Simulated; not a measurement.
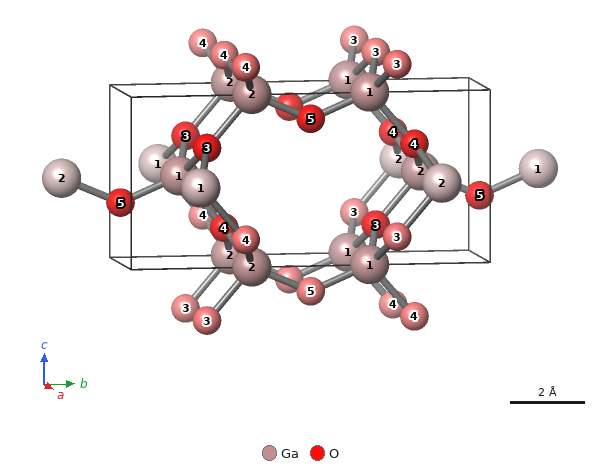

The structure (ball-and-stick view of the cell 2 times as large as that of the calculation, set on its symmetry axes, seen slightly off an axis; neighbours outside the cell are drawn fainter; atoms are numbered from 1 in the order of the input). Near neighbours in the crystal (not all of them lie inside the picture): Ga has 4 O at 1.78 to 1.91 Å; O has 3 Ga at 1.89 to 1.91 Å; O has 2 Ga at 1.78 Å.

**Run report: Ga$_{2}$O$_{3}$, phonon calculation**

System: Ga$_{2}$O$_{3}$ (Imm2, 5 atoms in the cell).
Method: DFT PBE, scalar-relativistic, plane waves, PAW.

The structure was made by a generator, so it may or may not be a known phase. The run did not end well. Figures and captions count atoms from 1; the log counts them from 0 in places.

What the program printed
```
Engine: dft, x86_64-unknown-linux-gnu
Pseudopotentials: kind: paw
Pseudopotential: Ga, paw, valence charge 13, recommended cutoff 420 eV (normal), Ga.paw
Pseudopotential: O, paw, valence charge 6, recommended cutoff 420 eV (normal), O.paw
Functional definition: PBE
  parameter kappa = 0.804
  parameter beta = 0.06672455060314922
  exchange = pbe_x(kappa = kappa, mu = beta*pi^2/3)
  correlation = pbe_c(beta = beta)
Crystal: 5 atoms, lattice volume = 75.124 Å³
Basis set: ecut = 420 eV, 1479 PW (Γ), exchange–correlation on 80×80×80 points (8 copies of the dense FFT grid, shifted against one another)
Bands: 27, of which v1, the nominal top of the filled ones, is band 22 counted from 1 (21 counted from 0)
Symmetry: 4 space group operations
k-points: 504 of 1000 (irreducible under 1 space group operation, time reversal used)
Non-local potential: Ga, projectors of the file, l = 0: 2, l = 1: 2, l = 2: 3, l = 3: 1
Non-local potential: O, projectors of the file, l = 0: 2, l = 1: 2, l = 2: 1
PAW form: soft (Blöchl's): semilocal exchange-correlation on the pseudo side does not see the compensation charge
PAW one-centre angular grid: Ga, 590 points (default); XC on 64 Gauss nodes
PAW one-centre angular grid: O, 110 points (default); XC on 64 Gauss nodes
Initial density: superposition of atomic densities (neutral atoms: chi_scale 0, normalization atom), corrected by the library's trained network
Initial wavefunctions: pseudopotential atomic-orbital guess
Functional: x = pbe(κ = 0.804, μ = 0.2195149727645171), c = pbe(β = 0.06672455060314922)
SCF iter   1: F=—  HF=-9269.681432 eV  |F-HF|=—  |Δ(HF+E_count)|=         —  Δρ=1.80e-3  dr2=2.10e-3  ethr=1.77e-3  ⟨swp⟩=5.0  Hψ=48869  notcnv=0  defer=1509
preconditioner: auto → Resta (q_TF=auto, 2.496 Å⁻¹)  ε∞=3.9  [insulator: Δε(μ)=1.647 eV  Ē_g=16.754 eV  n_scr=18 (ndim 8)  ℏωp=28.4 eV  f_vac=0.224  ε∞_Penn≈3.9]
SCF iter   2: F=—  HF=-9269.682441 eV  |F-HF|=—  |Δ(HF+E_count)|=   1.01e-3  Δρ=9.27e-4  dr2=4.18e-4  ethr=4.78e-6  ⟨swp⟩=2.0  Hψ=29735  notcnv=0  defer=1512
SCF iter   3: F=—  HF=-9269.682700 eV  |F-HF|=—  |Δ(HF+E_count)|=   2.58e-4  Δρ=4.48e-4  dr2=1.78e-4  ethr=9.50e-7  ⟨swp⟩=2.6  Hψ=21954  notcnv=0  defer=1512
SCF iter   4: F=—  HF=-9269.682842 eV  |F-HF|=—  |Δ(HF+E_count)|=   1.42e-4  Δρ=1.35e-4  dr2=2.04e-5  ethr=4.05e-7  ⟨swp⟩=2.0  Hψ=18614  notcnv=0  defer=1512
SCF iter   5: F=—  HF=-9269.682849 eV  |F-HF|=—  |Δ(HF+E_count)|=   7.85e-6  Δρ=8.31e-5  dr2=5.35e-6  ethr=4.63e-8  ⟨swp⟩=2.0  Hψ=23184  notcnv=0  defer=532
SCF iter   6: F=—  HF=-9269.682852 eV  |F-HF|=—  |Δ(HF+E_count)|=   2.77e-6  Δρ=2.38e-5  dr2=4.66e-7  ethr=1.22e-8  ⟨swp⟩=2.0  Hψ=22815  notcnv=0  defer=504
SCF iter   7: F=—  HF=-9269.682853 eV  |F-HF|=—  |Δ(HF+E_count)|=   4.48e-7  Δρ=1.06e-5  dr2=6.98e-8  ethr=1.06e-9  ⟨swp⟩=2.0  Hψ=23096  notcnv=0  defer=504
SCF iter   8: F=—  HF=-9269.682853 eV  |F-HF|=—  |Δ(HF+E_count)|=   6.10e-8  Δρ=3.91e-6  dr2=1.47e-8  ethr=1.59e-10  ⟨swp⟩=2.0  Hψ=22536  notcnv=0  defer=504
SCF iter   9: F=—  HF=-9269.682853 eV  |F-HF|=—  |Δ(HF+E_count)|=   2.18e-8  Δρ=9.81e-7  dr2=1.15e-9  ethr=3.34e-11  ⟨swp⟩=3.0  Hψ=24590  notcnv=0  defer=504
SCF iter  10: F=-9269.682853 eV  HF=-9269.682853 eV  |F-HF|=6.73e-11  |Δ(HF+E_count)|=   2.06e-9  Δρ=1.97e-7  dr2=3.94e-11  ethr=1.00e-12  ⟨swp⟩=10.7  Hψ=88304  notcnv=0
SCF 1 converged in 10 iterations: F = -9269.682853 eV  dr2 = 3.94e-11
  greatest PAW one-centre occupation: 0.996 electrons in one spin orbital (limit 2), on the Ga atom at site 0 (counted from 0), in its partial waves of l = 2
```

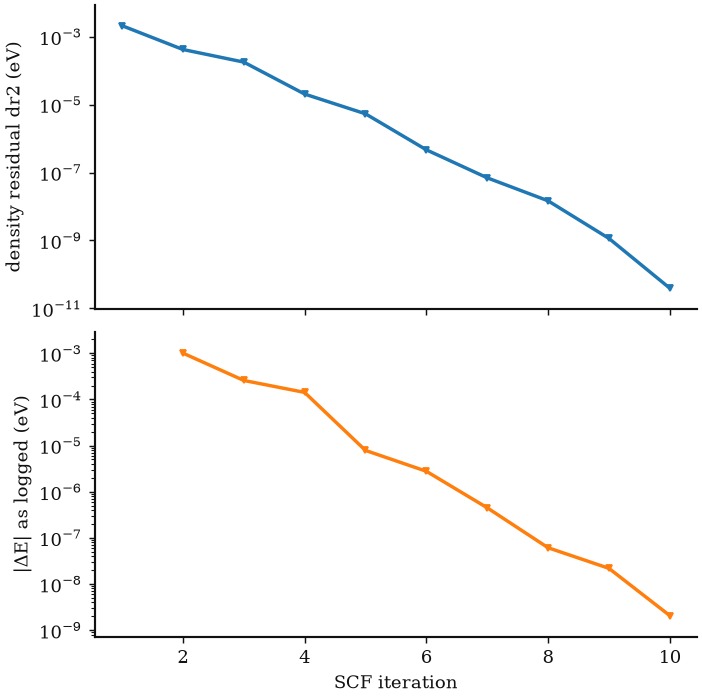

Convergence of the self-consistent field: density residual dr2 and size of the energy change against the SCF iteration. The run ended after 10 iterations.

```
NSCF: frozen V_eff on 5 k-points
DFPT response loops at Γ: preconditioner auto → none (the input reference at scf.mixing.eps_inf says where Resta's filter doesn't serve); β = 0.50; Broyden in place of MSR1
the response loops of the zone centre start from zero, take more passes and end by a threshold: the memory limit or budget leaves too little room for the subspace of the ground state's own states beside the solves, or none could be made (phonons.method)
```

This output came from the following input.

Input file
```yaml
crystal:
  lattice:
    - [-1.5817419359, 4.9999381292, 2.3747672621]
    - [1.5817419359, -4.9999381292, 2.3747672621]
    - [1.5817419359, 4.9999381292, -2.3747672621]
  atoms:
    - { symbol: Ga, position: [0.6657948933, 0.0017979915, 0.6639969017] }
    - { symbol: Ga, position: [0.3378010898, 0.0017979915, 0.3360030983] }
    - { symbol: O, position: [0.9073477291, 0.69631293, 0.2110347991] }
    - { symbol: O, position: [0.4852781309, 0.69631293, 0.7889652009] }
    - { symbol: O, position: [0.3537771569, 0.8537771569, 0.5] }
basis:
  ecutwfc: 420
kpoints:
  mp_grid: { grid: [10, 10, 10] }
hamiltonian:
  xc: pbe
scf:
  occupations: { method: fixed }
output:
  eigenvalues: true
phonons:
  method: dfpt
  dielectric: true
  rigid_motions: translations
  eigenvectors: true
```

Run as:
```bash
dft run input.yaml --threads 1 --pin off --max-ram 3072MiB --backend cpu --events-out ev --progress --plain --runs-dir out
```

What the run reported

| quantity | value |
| --- | --- |
| outcome | stopped at the time limit |
| space group (tolerance 0.01 Å) | Imm2 (44) |
| hardware | 1 thread of Intel Xeon @ 2.50GHz (Skylake/Cascade Lake), 128 GiB of memory available, shared host |
| wall time | 21 min |
| peak memory | 2.1 GiB |

The run was cut off by its time limit, so the output is incomplete.
